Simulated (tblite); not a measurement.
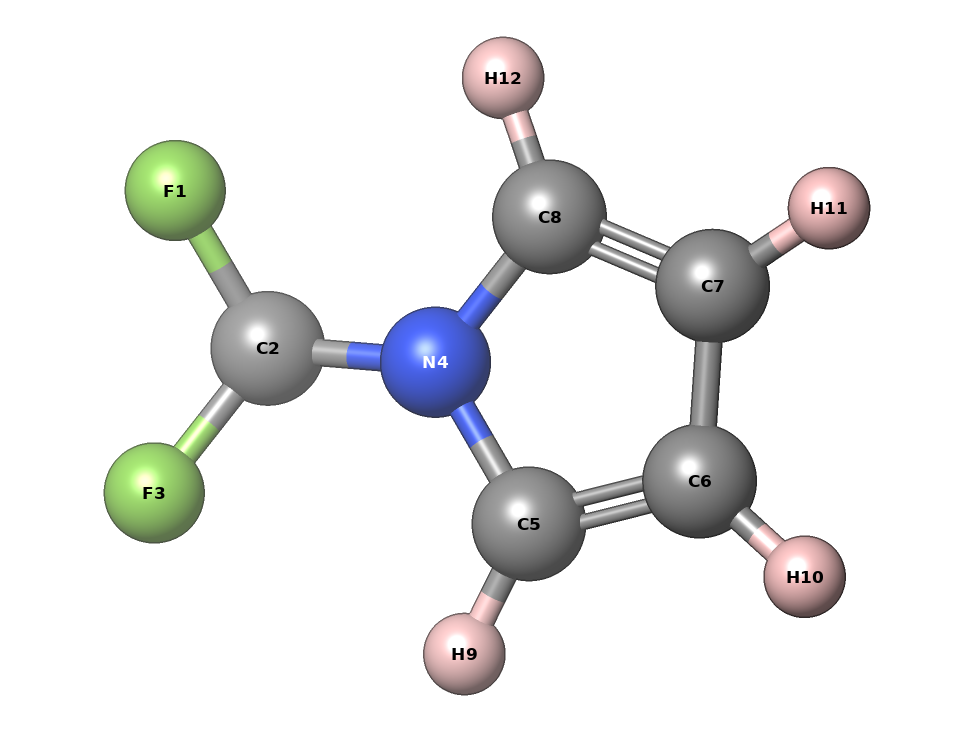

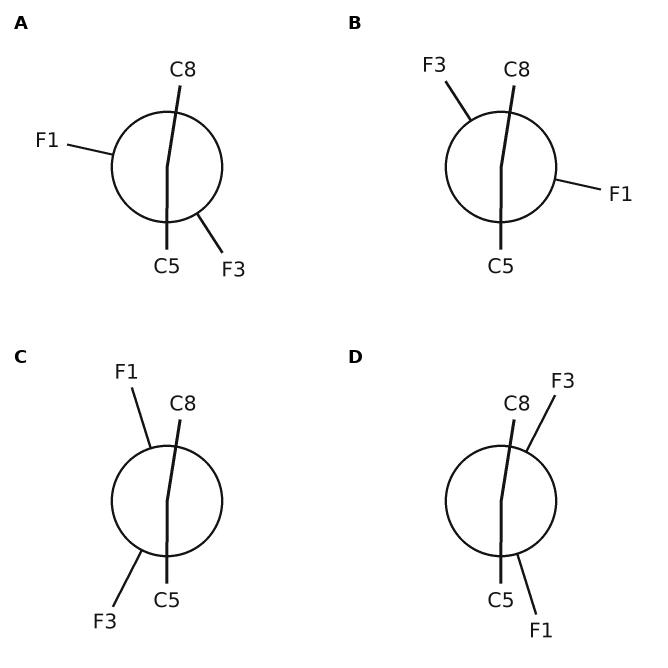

Depth is shown by fading: the farther an atom, the more it takes the colour of the background. Bonds that would overlap in a projection are set slightly apart. The species is neutral and a spin doublet. The computed structure is the end point of a GFN2-xTB optimisation. A GFN2-xTB frequency run at this geometry shows a minimum.

Q: Which Newman projection shows the view along N4–C2, with N4 in front?

A: C. The torsion angle C5–N4–C2–F1 is 163°, antiperiplanar (anti).

Time and hardware: the GFN2-xTB harmonic vibrations run behind this (12 atoms in its input) needed 0.23 s on one thread of Arm Neoverse V2, with a peak memory of 0.18 GiB. The host was shared with other jobs, which can slow a run.
